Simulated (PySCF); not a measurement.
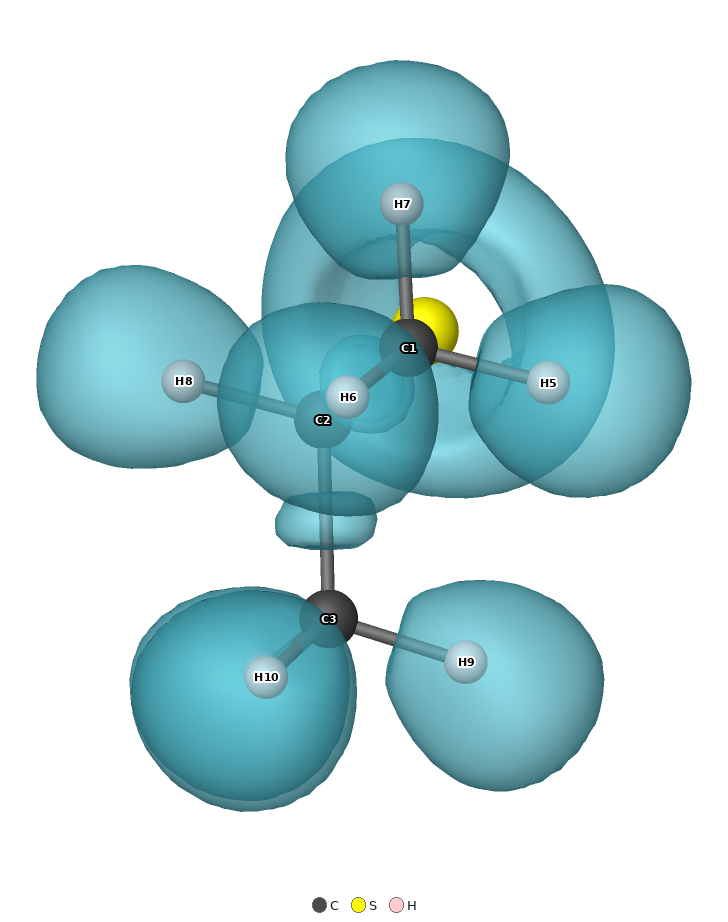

Figure. C₃H₇S (charge −1). Isosurface of the ELF at 0.85 (cyan), seen at an oblique angle. Only the valence region is drawn (cores and ρ < 0.01 e/Å³ removed).

Geometry: PBE0-D3(BJ)/def2-SVP.

Method: PySCF 2.14.0, PBE0/pcSseg-1, SCF density, gas phase, non-relativistic.

Input file:

```
{"job": {"kind": "nmr", "xc": "PBE0", "basis": "pcSseg-1"}, "charge": -1, "multiplicity": 1}
C     -1.150631    -0.554958     0.051830
C     -0.119667     0.547141    -0.190327
C      1.293925    -0.010129    -0.026700
S     -0.402064     1.973205     0.897804
H     -1.082381    -0.887940     1.102176
H     -1.017550    -1.436138    -0.614081
H     -2.165207    -0.151107    -0.088802
H     -0.222370     0.854707    -1.254875
H      1.440077    -0.317496     1.023276
H      1.503906    -0.879030    -0.688724
H      2.030863     0.781574    -0.232607
```

Launched as:

```sh
OMP_NUM_THREADS=1 python probes_run.py task.json out
```

**Identify the bonds, lone pairs and shells in this picture.**

The surface consists of two regions between bonded C–C atoms (shared pairs), one region between bonded C–S atoms (shared pairs), seven regions around hydrogen nuclei and one ring or bowl of non-bonding electrons around S. Profiles from the grid: C–C (1.53 Å): the ELF peaks at about 0.95 between the atoms: localised, covalent bonding. C–S (1.82 Å): the ELF peaks at about 0.90 between the atoms; localised, covalent bonding.

The PBE0/pcSseg-1 NMR shielding run behind this (11 atoms in its input) took 14 s of wall time on one thread of Intel Xeon Platinum 8175M, with a peak memory of 0.52 GiB. The host was shared with other jobs.
